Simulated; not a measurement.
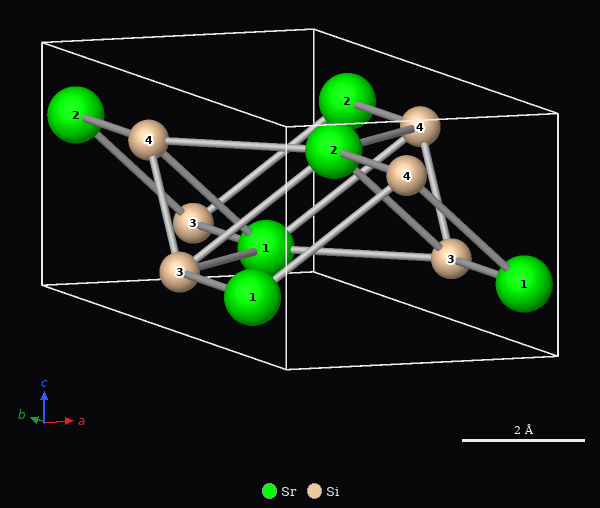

**Figure 1.** The structure (ball-and-stick view of the cell 2 times as large as that of the calculation, set on its symmetry axes, seen slightly off an axis; atoms are numbered from 1 in the order of the input). Near neighbours in the crystal (not all of them lie inside the picture): Sr has 7 Si at 3.25 to 3.40 Å; Si has 2 Si at 2.49 Å and 7 Sr at 3.25 to 3.40 Å.

# SrSi: single-point calculation

System: SrSi (Cmcm, 4 atoms in the cell).
Method: DFT, PBEsol, plane waves, PAW, no spin polarisation.

The structure was built on a prototype by a generator; it need not be a known phase. Figures and captions count atoms from 1; the log counts them from 0 in places.

The program's output:
```
Engine: dft, aarch64-unknown-linux-gnu
Pseudopotentials: kind: paw
Pseudopotential: Sr, paw, valence charge 10, recommended cutoff 420 eV (normal), Sr.paw
Pseudopotential: Si, paw, valence charge 4, recommended cutoff 420 eV (normal), Si.paw
Functional definition: PBEsol
  exchange = pbesol_x
  correlation = pbesol_c
Crystal: 4 atoms, lattice volume = 110.542 Å³
Basis set: ecut = 450 eV, 2371 PW (Γ), exchange–correlation on 90×90×60 points (8 copies of the dense FFT grid, shifted against one another)
Bands: 18, of which v1, the nominal top of the filled ones, is band 14 counted from 1 (13 counted from 0)
Symmetry: 8 space group operations
Space group: Cmcm (ITA 63), of the structure as read, at distance tolerance 4.8e-5 Å
k-points: 105 of 512
Non-local potential: Sr, projectors of the file, l = 0: 3, l = 1: 2, l = 2: 2
Non-local potential: Si, projectors of the file, l = 0: 2, l = 1: 2, l = 2: 2
PAW form: soft (Blöchl's): semilocal exchange-correlation on the pseudo side does not see the compensation charge
PAW frozen core: Sr, regenerated for the run's functional, and the local potential with it (the file was generated under x = pbe(κ = 0.804, μ = 0.2195149727645171), c = pbe(β = 0.06672455060314922))
PAW frozen core: Si, regenerated for the run's functional, and the local potential with it (the file was generated under x = pbe(κ = 0.804, μ = 0.2195149727645171), c = pbe(β = 0.06672455060314922))
PAW one-centre angular grid: Sr, 110 points (default); XC on 64 Gauss nodes
PAW one-centre angular grid: Si, 110 points (default); XC on 64 Gauss nodes
Initial density: superposition of atomic densities (neutral atoms: chi_scale 0, normalization atom), corrected by the library's trained network
Initial wavefunctions: pseudopotential atomic-orbital guess
Functional: x = pbesol(κ = 0.804, μ = 0.12345679012345678), c = pbesol(β = 0.046)
SCF iter   1: F=—  HF=-8229.478668 eV  |F-HF|=—  |Δ(HF+E_count)|=         —  Δρ=3.51e-3  dr2=4.03e-2  ethr=1.77e-3  ⟨swp⟩=12.3  Hψ=10228  notcnv=0
preconditioner: auto → Kerker (q_TF=auto, 2.170 Å⁻¹)  [metal: Δε(μ)=0.009 eV  Ē_g=5.326 eV  σ=0.025 eV  W_gap=0.21  n_scr=24 (ndim 8)  ℏωp=12.2 eV  f_vac=0.000  D(μ)=2.71/eV (n_scr^D=20)]
SCF iter   2: F=—  HF=-8229.478459 eV  |F-HF|=—  |Δ(HF+E_count)|=   2.08e-4  Δρ=2.66e-3  dr2=3.00e-2  ethr=1.44e-4  ⟨swp⟩=5.4  Hψ=6039  notcnv=0  defer=30
iter 3 solved again at ethr=1.30e-6 eV; its pass at ethr=1.07e-4 eV (dr2=3.65e-4 eV) is discarded
SCF iter   3: F=—  HF=-8229.469783 eV  |F-HF|=—  |Δ(HF+E_count)|=   8.68e-3  Δρ=3.24e-4  dr2=4.47e-4  ethr=1.30e-6  ⟨swp⟩=4.5  Hψ=9080  notcnv=0  defer=15
SCF iter   4: F=—  HF=-8229.469634 eV  |F-HF|=—  |Δ(HF+E_count)|=   1.49e-4  Δρ=7.28e-5  dr2=1.15e-5  ethr=1.30e-6  ⟨swp⟩=3.1  Hψ=3842  notcnv=0  defer=5
SCF iter   5: F=—  HF=-8229.469631 eV  |F-HF|=—  |Δ(HF+E_count)|=   2.52e-6  Δρ=2.17e-5  dr2=2.34e-6  ethr=4.11e-8  ⟨swp⟩=3.8  Hψ=4415  notcnv=0  defer=5
SCF iter   6: F=—  HF=-8229.469631 eV  |F-HF|=—  |Δ(HF+E_count)|=   5.87e-7  Δρ=3.95e-6  dr2=5.72e-8  ethr=8.36e-9  ⟨swp⟩=3.2  Hψ=3670  notcnv=0  defer=3
Mixer restart at iter 6: flushing history
iteration 7: the input's own smearing fills from here on; a Gaussian of 0.025 eV has filled iterations ahead of it
SCF iter   7: F=—  HF=-8229.469356 eV  |F-HF|=—  |Δ(HF+E_count)|=         —  Δρ=4.23e-5  dr2=6.68e-6  ethr=2.04e-10  ⟨swp⟩=4.3  Hψ=4527  notcnv=0  defer=2
SCF iter   8: F=—  HF=-8229.469355 eV  |F-HF|=—  |Δ(HF+E_count)|=   9.01e-7  S|Δr|=    0.00e0  Δρ=2.83e-5  dr2=3.26e-6  ethr=2.04e-10  ⟨swp⟩=4.4  Hψ=5163  notcnv=0  defer=2
SCF iter   9: F=-8229.469354 eV  HF=-8229.469354 eV  |F-HF|=1.05e-8  |Δ(HF+E_count)|=   7.79e-7  S|Δr|=    0.00e0  Δρ=5.34e-6  dr2=4.90e-8  ethr=2.04e-10  ⟨swp⟩=5.2  Hψ=6460  notcnv=0  defer=1
SCF 1 converged in 9 iterations: F = -8229.469354 eV  dr2 = 4.90e-8
  Residual-converged pass: ⟨swp⟩=8.1  Hψ=10274  notcnv=0  max |occ|·‖R‖ = 1.0e-8 eV (tolerance 1.0e-8 eV)  dr2=4.89e-8  dr2_onsite=7.51e-10  max |Δocc| = 3.6e-10
  greatest PAW one-centre occupation: 0.987 electrons in one spin orbital (limit 2), on the Sr atom at site 1 (counted from 0), in its partial waves of l = 0
SCF converged after 9 iterations
Stability not checked: this state was not tested for a lower state beside it, because cold or Methfessel-Paxton smearing, or corrected tetrahedra, fill the levels in a way that the test cannot read (fill_not_monotonic; see scf.lower_state_search)
Free energy (F): -8229.469354 eV
Harris-Foulkes:  -8229.469354 eV  (|F-HF|=1.05e-8)
Internal energy: -8229.469201 eV  (E = F + TS)
E sigma→0 (E₀):  -8229.469303 eV
Entropy (-TS):   -0.000153 eV (-0.038 meV/atom)
Fermi energy:    7.700789 eV
--- Per-component energies (eV) ---
  E_band       = -180.653966
  E_kinetic    = 569.608140
  E_local      = -1373.824320  (includes V_loc(G=0)·N_el)
  E_nonlocal   = 457.624337
  E_hartree    = 334.854943
  E_xc         = -452.253367
  E_vxc        = -416.190142  (∫ρ·V_xc dr)
  E_paw        = -6286.305116  (= ΣΔE_a)
  E_vpaw       = -87.579426  (= ΣTr[D̂ρ^β])
  E_aug_tail   = 0.000009  (compensation charges beyond the density's cutoff)
  E_ewald      = -1479.505643
  E_core_change = 0.331816  (= ΣΔE_core)
  E_smearing   = -0.000153  (= −TS)
  E_closure    = 0.000000  (closes the sum)
  Σ components = -8229.469354   (vs F -8229.469354, Δ=0.00e0)
--- Forces (eV/Å), atoms counted from 1 ---
  atom   1  Sr    -0.00000000    -0.01342110    -0.00000000
  atom   2  Sr     0.00000000     0.01342110     0.00000000
  atom   3  Si     0.00000000     0.01695061     0.00000000
  atom   4  Si    -0.00000000    -0.01695061    -0.00000000
  max |Σ_I F_I| component: 5.55e-17 eV/Å
--- Stress (GPa, compression-positive) ---
       -1.246188      -0.000000       0.000000
       -0.000000      -1.710368       0.000000
        0.000000       0.000000      -1.341629
  P = ⅓ Tr σ = -1.4327 GPa (-14.327 kbar)
--- Band table (eV; the first three rows and the last of 105) ---
  k-point 0: bands = ["-27.7143", "-27.6652", "-10.0258", "-9.8124", "-9.7587", "-9.7299", "-9.6238", "-9.5782", "-2.0241", "2.5324", "5.4397", "5.5465", "5.8881", "7.2477", "8.6909", "8.8214", "10.2206", "10.7130"]
  k-point 1: bands = ["-27.7108", "-27.6655", "-10.0081", "-9.8062", "-9.7572", "-9.7565", "-9.6351", "-9.6175", "-1.8798", "2.5104", "5.0283", "5.5794", "5.5826", "8.0884", "8.3434", "8.6887", "9.9544", "10.2662"]
  k-point 2: bands = ["-27.7016", "-27.6669", "-9.9595", "-9.8199", "-9.7904", "-9.7521", "-9.7118", "-9.6695", "-1.4571", "2.1243", "4.3618", "5.6961", "5.9199", "7.5196", "8.0449", "8.7877", "9.5219", "9.9194"]
  k-point 104: bands = ["-27.6787", "-27.6787", "-10.0223", "-10.0223", "-9.7577", "-9.7577", "-9.6543", "-9.6543", "0.2447", "0.2447", "4.6888", "4.6888", "6.5400", "6.5400", "8.7992", "8.7992", "9.8495", "9.8495"]
```

File rho_z.tsv:
```
# z_ang	rho[e/angstrom^3]
# format = dft-planar-average/11
# lattice	2.395929274	-5.708490706	0.000000000
# lattice	2.395929274	5.708490706	0.000000000
# lattice	0.000000000	0.000000000	4.041137258
# sites	4
# site	38	2.395929274	-4.128521770	1.010284314
# site	38	2.395929274	4.128521770	3.030852943
# site	14	2.395929274	-0.725531770	1.010284314
# site	14	2.395929274	0.725531770	3.030852943
0.000000	1.568550e-1
0.134705	1.663241e-1
0.269409	1.933075e-1
0.404114	2.324512e-1
0.538818	2.736394e-1
0.673523	3.054754e-1
0.808227	3.223704e-1
0.942932	3.277280e-1
1.077637	3.277280e-1
1.212341	3.223704e-1
1.347046	3.054754e-1
1.481750	2.736394e-1
1.616455	2.324512e-1
1.751159	1.933075e-1
1.885864	1.663241e-1
2.020569	1.568550e-1
2.155273	1.663241e-1
2.289978	1.933075e-1
2.424682	2.324512e-1
2.559387	2.736394e-1
2.694092	3.054754e-1
2.828796	3.223704e-1
2.963501	3.277280e-1
3.098205	3.277280e-1
3.232910	3.223704e-1
3.367614	3.054754e-1
3.502319	2.736394e-1
3.637024	2.324512e-1
3.771728	1.933075e-1
3.906433	1.663241e-1
```

File v_z.tsv:
```
# z_ang	v_es[eV]	v_tot[eV]
# format = dft-planar-average/11
# xc	pbesol
# density_cutoff_ev	1800
# datasets	Sr=:simpson_from_first_knot:soft:shift=-676267	Si=:simpson_from_first_knot:soft:shift=-540422
# lattice	2.395929274	-5.708490706	0.000000000
# lattice	2.395929274	5.708490706	0.000000000
# lattice	0.000000000	0.000000000	4.041137258
# sites	4
# site	38	2.395929274	-4.128521770	1.010284314
# site	38	2.395929274	4.128521770	3.030852943
# site	14	2.395929274	-0.725531770	1.010284314
# site	14	2.395929274	0.725531770	3.030852943
0.000000	6.095251e0	-2.326015e0
0.134705	5.850317e0	-2.643680e0
0.269409	4.967059e0	-3.716101e0
0.404114	3.342863e0	-5.623247e0
0.538818	1.218142e0	-8.108237e0
0.673523	-9.704767e-1	-1.065523e1
0.808227	-2.753745e0	-1.271382e1
0.942932	-3.749710e0	-1.386175e1
1.077637	-3.749710e0	-1.386175e1
1.212341	-2.753745e0	-1.271382e1
1.347046	-9.704767e-1	-1.065523e1
1.481750	1.218142e0	-8.108237e0
1.616455	3.342863e0	-5.623247e0
1.751159	4.967059e0	-3.716101e0
1.885864	5.850317e0	-2.643680e0
2.020569	6.095251e0	-2.326015e0
2.155273	5.850317e0	-2.643680e0
2.289978	4.967059e0	-3.716101e0
2.424682	3.342863e0	-5.623247e0
2.559387	1.218142e0	-8.108237e0
2.694092	-9.704767e-1	-1.065523e1
2.828796	-2.753745e0	-1.271382e1
2.963501	-3.749710e0	-1.386175e1
3.098205	-3.749710e0	-1.386175e1
3.232910	-2.753745e0	-1.271382e1
3.367614	-9.704767e-1	-1.065523e1
3.502319	1.218142e0	-8.108237e0
3.637024	3.342863e0	-5.623247e0
3.771728	4.967059e0	-3.716101e0
3.906433	5.850317e0	-2.643680e0
```

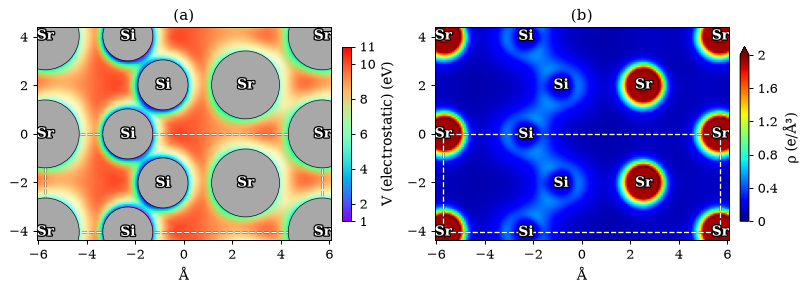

**Figure 2.** (a) electrostatic potential (local pseudopotential plus Hartree) felt by an electron; (b) valence electron density on the (100) plane of the conventional cell. Grey discs, where drawn, cover atomic cores. Si–Si (2.49 Å): ρ is about 0.42 e/Å³ halfway, a local maximum along the line. Sr–Si (3.40 Å): the density is about 0.12 e/Å³ at the midpoint. Away from the nuclei the density in this plane falls to 0.03 e/Å³ at its lowest. Outside the cores the potential energy rises away from the atoms and is highest about 2.0 Å from the nearest atoms; outside the discs it spans about 9 eV, and its zero is arbitrary. In a PAW calculation such maps are meaningful between the atoms, not at the nuclei.

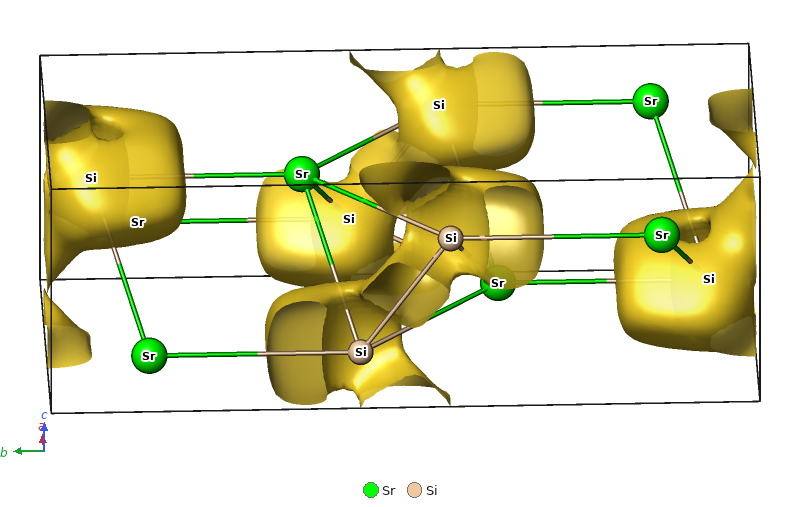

**Figure 3.** Isosurface of the electron localisation function at 0.7 (yellow), seen at an oblique angle. Core shells and regions of very low density are left out. Sticks mark near contacts. The outline is the cell set on symmetry axes. Values along the shortest contacts: Si–Si (2.49 Å): the ELF peaks at about 0.85 between the atoms (localised, shared-pair bonding). Sr–Si (3.25 Å): the ELF peaks at about 0.80 in the valence shell of Si, 1.0 Å from its nucleus, and drops to about 0.10 between the two atoms, which marks a contact without a shared pair.

This output came from the following input.

Input:
```yaml
crystal:
  lattice:
    - [2.3959292737, -5.7084907063, 0.0]
    - [2.3959292737, 5.7084907063, 0.0]
    - [0.0, 0.0, 4.0411372578]
  atoms:
    - { symbol: Sr, position: [0.8616123755, 0.1383876245, 0.25] }
    - { symbol: Sr, position: [0.1383876245, 0.8616123755, 0.75] }
    - { symbol: Si, position: [0.5635484761, 0.4364515239, 0.25] }
    - { symbol: Si, position: [0.4364515239, 0.5635484761, 0.75] }
basis:
  ecutwfc: "450 eV"
  ecutrho_ratio: 4
kpoints:
  mp_grid: { grid: [8, 8, 8] }
hamiltonian:
  xc: pbesol
scf:
  occupations: { method: cold, width: 0.025 }
  algorithm: direct_min
output:
  forces: true
  stress: true
  write_density: true
  write_potential: true
  elf: true
  volumetric_format: npy
```

Command:
```bash
dft run input.yaml --threads 4 --pin off --max-ram 9216MiB --backend cpu --events-out ev --progress --plain --runs-dir out
```

Key numbers:

| quantity | value |
| --- | --- |
| outcome | converged |
| space group (tolerance 0.01 Å) | Cmcm (63) |
| electrons treated | 28 |
| free energy | −8229.4694 eV |
| Fermi energy | 7.701 eV |
| pressure | −1.43 GPa |
| largest force (length of the vector) | 0.017 eV/Å |
| hardware | 4 threads of Arm Neoverse V2, 24 GiB of memory available, shared host |
| wall time | 12 s (CPU time 46 s) |
| peak memory | 0.74 GiB |

Remarks:

Settings chosen away from the usual ones: scf.occupations.method = "cold", scf.occupations.width = 0.025, scf.algorithm = "direct_min", basis.ecutwfc = "450 eV".
